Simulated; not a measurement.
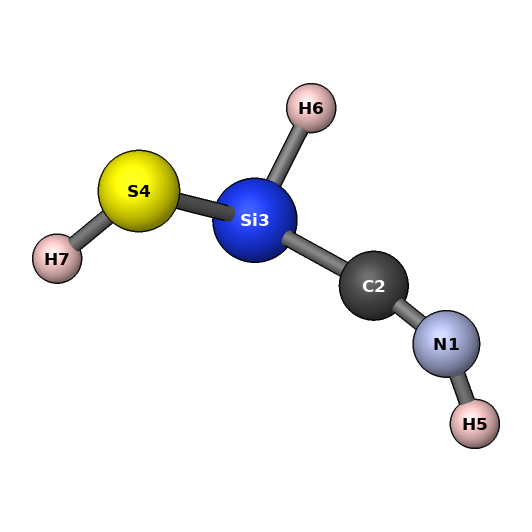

The questions are on Mulliken charges. The geometry was computed by an optimisation with PBE-D4/def2-SVP. No frequency run is at hand to confirm it as a minimum. Method: RKS PBE-D4/def2-SVP.

List the Mulliken charges.

```csv
atom,value (e)
N1,−0.03
C2,−0.07
Si3,0.10
S4,−0.24
H5,0.18
H6,−0.03
H7,0.09
```

Mulliken values depend strongly on the basis set and can even reverse the polarity of a bond.

Cost: the run behind this (7 atoms in its input) needed 21 s of wall time on 2 threads of Arm Neoverse V1. The host was shared, so the time is rough. The program was a development build.
